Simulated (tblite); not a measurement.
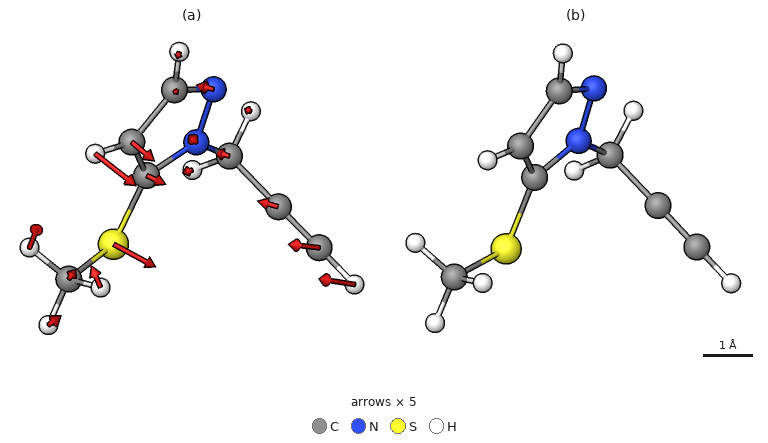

The structure of C$_{7}$H$_{8}$N$_{2}$S before (left) and after (right) a relaxation, at one scale. The red arrows give the displacements, 5 times their true length.

A ball-and-stick model, seen at a tilt.

Computed with tblite, GFN2-xTB geometry optimisation, gas phase. 

Summarise the run.

Answer. The largest move after the best rigid fit is that of an H atom, 0.23 Å. By element the largest moves are H 0.23 Å, S 0.20 Å, C 0.17 Å, N 0.09 Å. Among the contacts that change: C–N 1.476 → 1.441 Å, C–N 1.343 → 1.318 Å, C–C 1.471 → 1.453 Å, C–N 1.369 → 1.352 Å. Among the angles between lasting bonds that change: S–C–H 109.3° → 106.3°, C–S–C 102.8° → 100.0°, C–N–N 118.3° → 121.0°. After 55 geometry steps the energy has fallen by 0.138 eV.

Timing: the GFN2-xTB geometry optimisation behind this (18 atoms in its input) took 0.45 s of wall time on one thread of Arm Neoverse V1, with a peak memory of 0.18 GiB. The host was shared with other jobs, which can slow a run.
